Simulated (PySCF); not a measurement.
# NMR shielding calculation, with input and output: CH9NOSi2

The run: NMR shielding calculation of CH9NOSi2, SMILES CN([SiH3])[SiH2]O. Method and program: GIAO PBE0/cc-pVTZ NMR shielding, non-relativistic, gas phase (PySCF 2.14.0).

The geometry comes from this level: PBE0-D3(BJ)/def2-SVP. Figures and captions count atoms from 1; the log counts them from 0 in places.

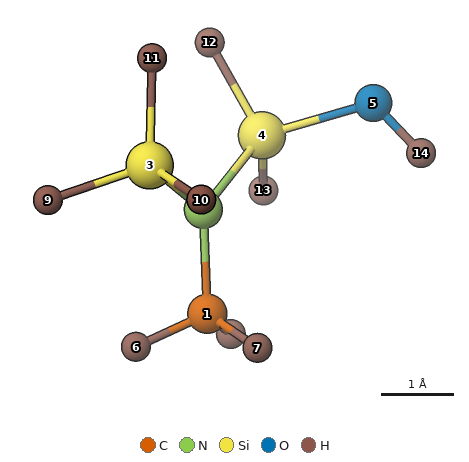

*The structure as given in the input (ball-and-stick view, seen at a tilt; atoms are numbered from 1 in the order of the input).*

Bond lengths as drawn: C–H 1.10 to 1.11 Å, C–N 1.46 Å, H–O 0.96 Å, H–Si 1.48 to 1.50 Å, N–Si 1.74 to 1.75 Å and O–Si 1.67 Å.

**Summary**

| quantity | value |
| --- | --- |
| outcome | converged |
| total energy | −752.201797 hartree |
| HOMO | −7.17 eV |
| LUMO | 0.37 eV |
| dipole moment | 2.03 D |
| isotropic shielding, C | 151.0 ppm |
| isotropic shielding, N | 226.8 ppm |
| isotropic shielding, Si | 366.4 to 397.8 ppm |
| isotropic shielding, O | 271.8 ppm |
| isotropic shielding, H | 26.3 to 30.0 ppm |
| hardware | 1 CPU thread, shared host |
| wall time | 42 s |
| peak memory | 1.1 GiB |

**Input file**
```
{"job": {"kind": "nmr", "xc": "PBE0", "basis": "cc-pVTZ", "pop": true}, "charge": 0, "multiplicity": 1}
C     -0.915703    -1.316165     0.360162
N     -0.217977    -0.061186     0.110384
Si    -1.174424     1.398787     0.222130
Si     1.509252    -0.036491    -0.088905
O      2.383569     0.251535     1.300128
H     -1.829552    -1.398384    -0.254423
H     -1.218599    -1.433667     1.417356
H     -0.278346    -2.176435     0.100810
H     -2.307270     1.350588    -0.755663
H     -1.773896     1.561203     1.585739
H     -0.287054     2.559342    -0.073968
H      1.885785     1.086028    -0.982641
H      1.863218    -1.377130    -0.650971
H      2.353087    -0.425793     1.981833
```

The first line tells a small driver script what to run in PySCF; the rest is the geometry in Å.

Launched with:
```bash
OMP_NUM_THREADS=1 python <driver script> task.json out
```

**What the program printed**
```
coarse grid: 12064 points
cycle   1  E = -752.0884479707  dE =  2.181e-01  |g| = 7.829e-01  |ddm| = 6.724e+00
cycle   2  E = -751.9160232597  dE =  1.724e-01  |g| = 1.232e+00  |ddm| = 2.359e+00
cycle   3  E = -752.1985752710  dE = -2.826e-01  |g| = 7.471e-02  |ddm| = 1.495e+00
cycle   4  E = -752.1992679158  dE = -6.926e-04  |g| = 4.610e-02  |ddm| = 1.395e-01
cycle   5  E = -752.1996768650  dE = -4.089e-04  |g| = 1.297e-02  |ddm| = 6.881e-02
cycle   6  E = -752.1997112183  dE = -3.435e-05  |g| = 2.681e-03  |ddm| = 1.767e-02
cycle   7  E = -752.1997126624  dE = -1.444e-06  |g| = 7.052e-04  |ddm| = 4.393e-03
final grid: 105608 points
cycle   8  E = -752.2017851299  dE = -4.621e-05  |g| = 7.576e-03  |ddm| = 8.494e-02
cycle   9  E = -752.2017708419  dE =  1.429e-05  |g| = 1.114e-02  |ddm| = 2.497e-02
cycle  10  E = -752.2017968401  dE = -2.600e-05  |g| = 1.276e-03  |ddm| = 1.458e-02
cycle  11  E = -752.2017971569  dE = -3.169e-07  |g| = 2.442e-04  |ddm| = 1.823e-03
cycle  12  E = -752.2017971700  dE = -1.307e-08  |g| = 4.551e-05  |ddm| = 3.658e-04
cycle  13  E = -752.2017971705  dE = -4.495e-10  |g| = 1.603e-05  |ddm| = 7.539e-05
```

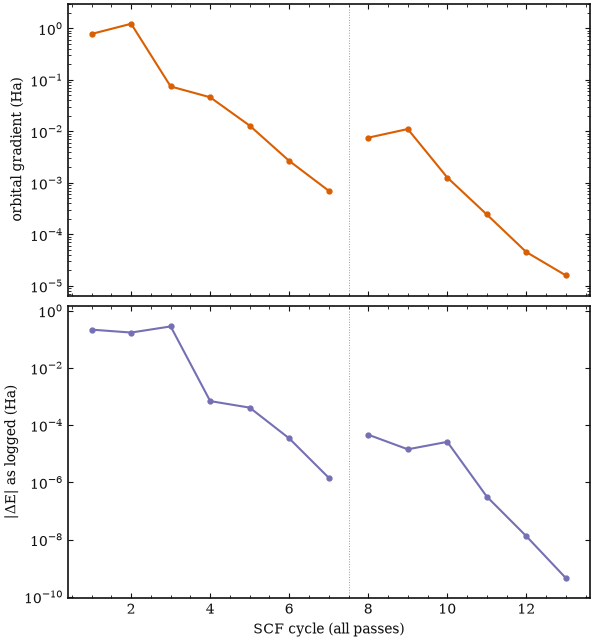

*Convergence of the self-consistent field: orbital gradient and size of the energy change against the SCF cycle. The dotted line marks the change from a coarse to the final integration grid.*

The first 7 cycles use a coarse grid, the final grid takes over at cycle 8, and the field converges after 13 cycles in all.

```
converged SCF energy = -752.2017971705

GIAO shielding tensors (ppm)
atom      isotropic    diamagn.    paramagn.     s11        s22        s33       span
  0 C      151.023     239.768     -88.745    129.330    134.469    189.270     59.939
  1 N      226.796     303.852     -77.056    176.545    247.141    256.703     80.158
  2 Si     397.849     887.272    -489.423    348.969    365.302    479.277    130.308
  3 Si     366.361     887.122    -520.761    336.022    361.031    402.030     66.008
  4 O      271.765     374.781    -103.016    230.260    283.479    301.556     71.296
  5 H       28.626      29.465      -0.838     24.517     26.351     35.012     10.495
  6 H       28.530      29.687      -1.157     24.254     26.195     35.140     10.886
  7 H       28.343      30.126      -1.783     24.269     27.040     33.721      9.452
  8 H       26.640      29.723      -3.082     23.379     24.751     31.791      8.412
  9 H       26.589      29.641      -3.052     23.276     24.750     31.740      8.464
 10 H       26.394      30.220      -3.826     23.040     25.425     30.718      7.678
 11 H       26.452      30.401      -3.949     22.883     25.239     31.235      8.352
 12 H       26.256      30.949      -4.693     22.696     25.269     30.801      8.105
 13 H       30.011      31.532      -1.521     22.942     25.828     41.264     18.323
```

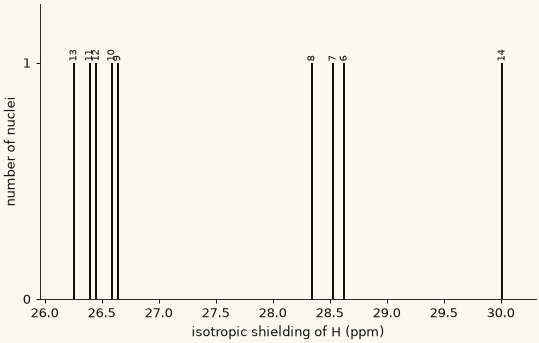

*Isotropic shieldings of the hydrogen nuclei in this fixed geometry, labelled by atom number; shielding grows to the right, so chemical shift grows to the left.*

The least shielded is H13 (26.3 ppm), the most shielded H14 (30.0 ppm).

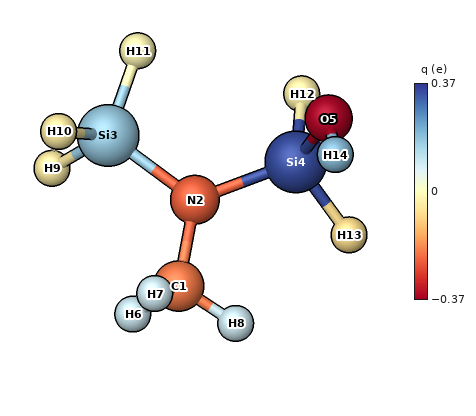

*Mulliken charges, as the colour of each atom (ball-and-stick view, seen at a tilt; atoms are numbered from 1 in the order of the input).*

By element: C −0.20, N −0.23, Si +0.17 to +0.34, O −0.36 and H −0.07 to +0.19 e.

Hardware used: one thread of Arm Neoverse V1. The machine was shared with other jobs.
